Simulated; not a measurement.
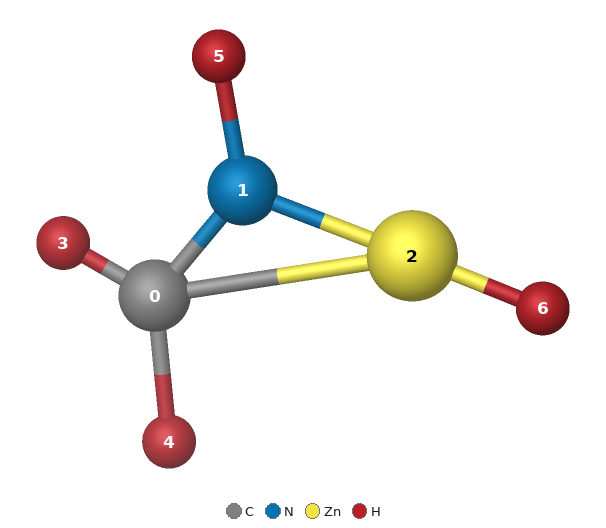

The picture shows the input geometry. Atoms are numbered from 0, in the order of the input.

Input file:

```yaml
crystal:
  periodic: [false, false, false]
  atoms:
    - {symbol: C, position_ang: [-0.847377, 0.241398, -0.048436]}
    - {symbol: N, position_ang: [0.166222, 0.319055, 0.392556]}
    - {symbol: Zn, position_ang: [1.030231, -0.599256, -0.260845]}
    - {symbol: H, position_ang: [-1.241767, 0.804254, 0.400355]}
    - {symbol: H, position_ang: [-1.344605, -0.395067, -0.890645]}
    - {symbol: H, position_ang: [0.552527, 0.943453, 1.182635]}
    - {symbol: H, position_ang: [1.684769, -1.313836, -0.775619]}
basis:
  gaussian: {orbitals: def2-SVP}
total_charge: 1
hamiltonian: {xc: pbe, dispersion: d4}
relax: {f_tol: 0.03, max_steps: 250}
```

Command:

```sh
dft run in.yaml --threads 2 --pin off --events-out ev --progress --plain --max-ram 4352MiB
```

Result (its end):

```
mean field -50985.00608538 eV, -1873.6644147593 hartree, gradient 1.8e-5 eV, S^2 0.000000; 1 other end points of the search recorded, 0 dependent functions left out
the calculation of the forces begins
reference -50985.00612660 eV, -1873.6644162742 hartree; 23, 23 occupied and 56, 56 virtual orbitals, 920 factors
Total energy: -50985.08617768 eV, -1873.6673580971 hartree
Atom 0 at    -1.125150     0.443845     0.064056 Å, force    -0.011291    -0.006195     0.004662 eV/Å
Atom 1 at     0.116448     0.326616     0.382698 Å, force     0.000309    -0.004034    -0.014032 eV/Å
Atom 2 at     1.460854    -0.889247    -0.410901 Å, force     0.015073    -0.006872    -0.003228 eV/Å
Atom 3 at    -1.790188     1.162126     0.581516 Å, force    -0.001776     0.003778    -0.004795 eV/Å
Atom 4 at    -1.558944    -0.178995    -0.740985 Å, force     0.005871     0.002767     0.003423 eV/Å
Atom 5 at     0.414490     0.957839     1.147397 Å, force     0.007514    -0.001348     0.006685 eV/Å
Atom 6 at     2.482490    -1.822184    -1.023780 Å, force    -0.015701     0.011904     0.007287 eV/Å
Dipole moment:    -0.677139     0.516559     0.299693 e Å
```

Timing: a run of the calculation behind this (7 atoms in its input) needed 17 s (wall time) on 2 threads of Arm Neoverse V1. The host was shared, so the time is rough. The program was a development build.
